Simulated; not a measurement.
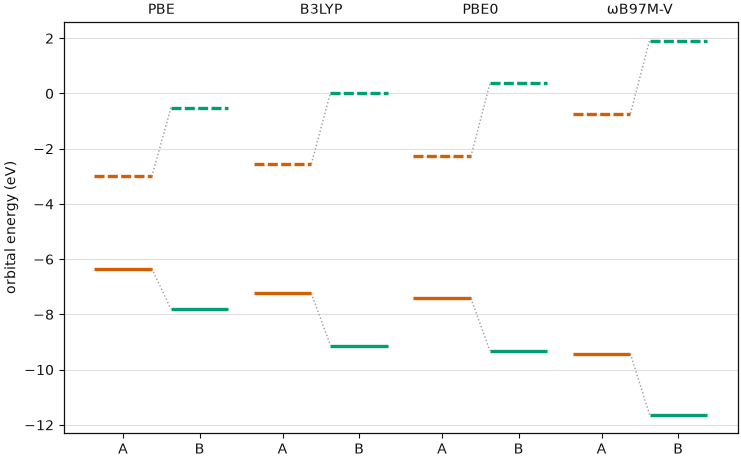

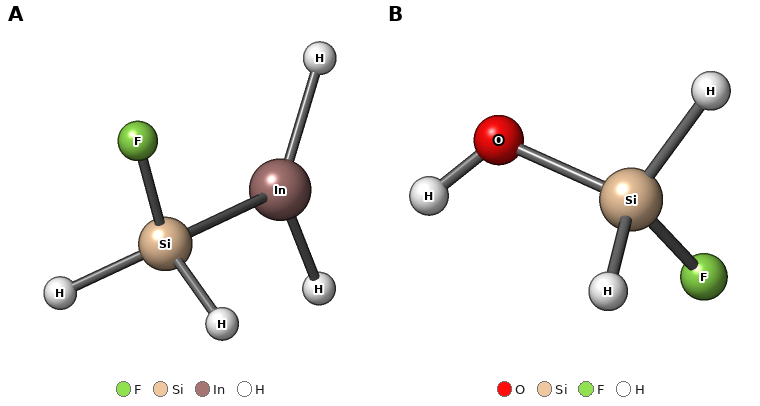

One change: A, InSiH₄F (SMILES F[SiH2][InH2]), becomes B, SiH₃OF (SMILES O[SiH2]F). InH₂ on Si is replaced by OH. HOMO (solid) and LUMO (dashed) computed in def2-TZVPP at PBE0-D4/def2-TZVP geometries, both minima by their frequencies, gas phase. Empty levels above zero depend strongly on the basis.

> What does the change do to HOMO and LUMO?

PBE: the HOMO falls by 1.47 eV, the LUMO rises by 2.49 eV, and the separation goes from 3.34 to 7.30 eV. B3LYP: the HOMO falls by 1.89 eV, the LUMO rises by 2.58 eV, and the separation goes from 4.69 to 9.16 eV. PBE0: the HOMO falls by 1.91 eV, the LUMO rises by 2.65 eV, and the separation goes from 5.14 to 9.69 eV. ωB97M-V: the HOMO falls by 2.20 eV, the LUMO rises by 2.64 eV, and the separation goes from 8.70 to 13.54 eV.

> Do the functionals agree on the effect?

They agree on the direction for both levels; the HOMO shift lies between −2.20 and −1.47 eV and the LUMO shift between 2.49 and 2.65 eV, while the separations themselves differ by up to 6.2 eV between functionals.

Caveats: core potentials past krypton; spin-orbit coupling is left out, and with In it can shift these values.
